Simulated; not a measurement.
```xyz
6
charge 0, multiplicity 2
C    -0.7526   -0.2228   -0.8073
S    -0.0968    1.0840    0.0508
S     1.6562    0.3594    0.8469
H    -1.4124    0.0145   -1.6314
H    -0.5646   -1.2449   -0.5122
H     1.1702    0.0098    2.0531
```

Work out the structure from the coordinates.

It has 6 atoms: 1 carbon, 3 hydrogen and 2 sulfur (CH3S2). Its SMILES string is `[CH2]SS`. It has no ring. The point group is C1. It is an open-shell species. Coordination: 1 C trigonal planar; 2 S bent.

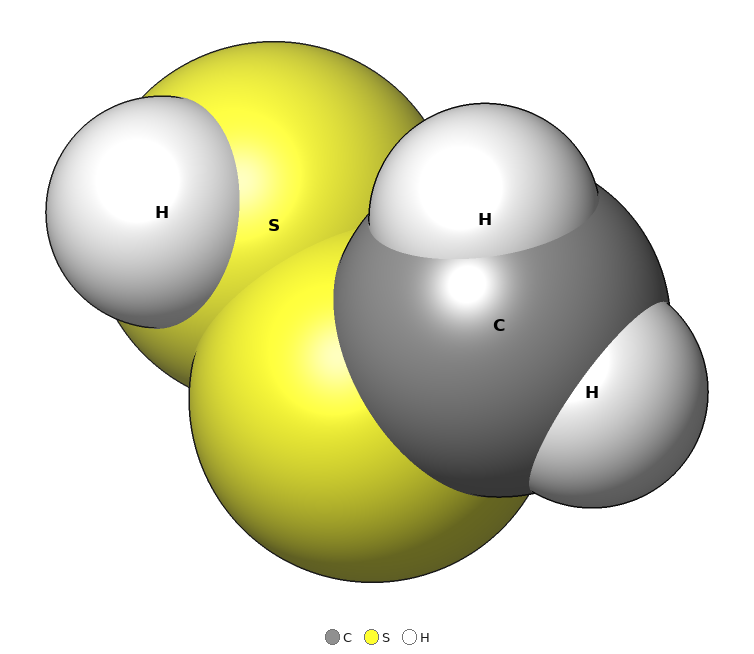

The picture comes from a calculation with the program.

Cost: the wB97M-V/def2-TZVPP run behind this (6 atoms in its input) took 13 s of wall time on 2 threads of Arm Neoverse V1. The host was shared, so the time is rough. The program was a development build.
